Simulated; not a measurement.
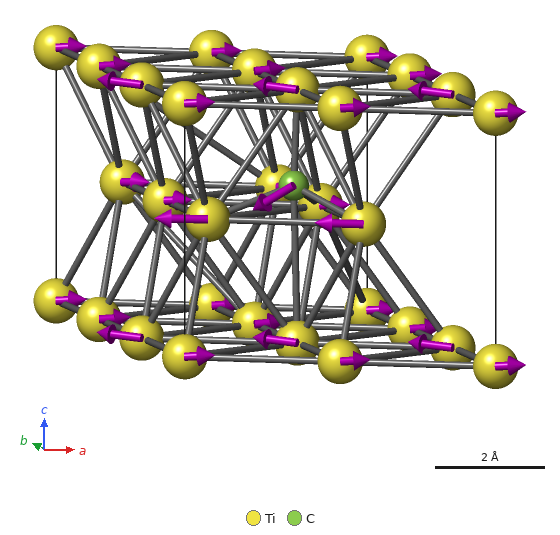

A relaxation of a defect cell of composition Ti12C. The starting structure is drawn; purple arrows show the displacements, at their true length.

Style: ball-and-stick. Shown: the cell of the calculation, slightly off an axis.

It is an interstitial C in hcp Ti. The run was meant to prepare an end point of a later path (interstitial hop) calculation, from a guessed geometry; whether the relaxed structure still is that end point isn't judged here.

Theory: DFT PBE, scalar-relativistic, plane waves, PAW. (plane-wave cutoff 420 eV; k-point mesh 4 × 3 × 5; occupations gaussian; smearing width 0.15 eV; no spin polarisation; atoms relaxed in a fixed cell; force threshold 0.03 eV/Å; at most 60 steps)

### What did the optimiser do to the structure, and how much energy did it gain?

The C atom moves most: 1.00 Å along [−3 1 −3]. By element the largest moves are C 1.00 Å, Ti 0.99 Å. The cell stays as it was. Near-neighbour distances that change, for instance: C–Ti 3.395 → 2.054 Å, Ti–Ti 2.950 → 4.083 Å, Ti–Ti 4.134 → 3.032 Å, Ti–Ti 2.950 → 4.028 Å. New near contacts form, among them: C–Ti (3.40 → 2.05 Å), Ti–Ti (4.13 → 3.03 Å), Ti–Ti (4.13 → 3.05 Å), Ti–Ti (4.13 → 3.10 Å). Near contacts open, among them: Ti–Ti (2.95 → 3.97 Å), Ti–Ti (2.95 → 4.08 Å). Bond angles that change, for instance: Ti–C–Ti 113.0° → 177.5°, Ti–C–Ti 107.9° → 85.3°, Ti–C–Ti 111.0° → 90.8°. The energy falls by 2.796 eV per cell of the calculation in 20 geometry steps. Largest force component: 4.6 eV/Å at the start, 0.024 eV/Å at the end. The run took 2.1 min on 4 threads of Intel(R) Xeon(R) 6975P-C (Granite Rapids), with other jobs on the host, peak memory 1.1 GiB.

Limits of the set-up: the periodic images lie only 4.7 Å apart, so the values are limited by the cell's size.
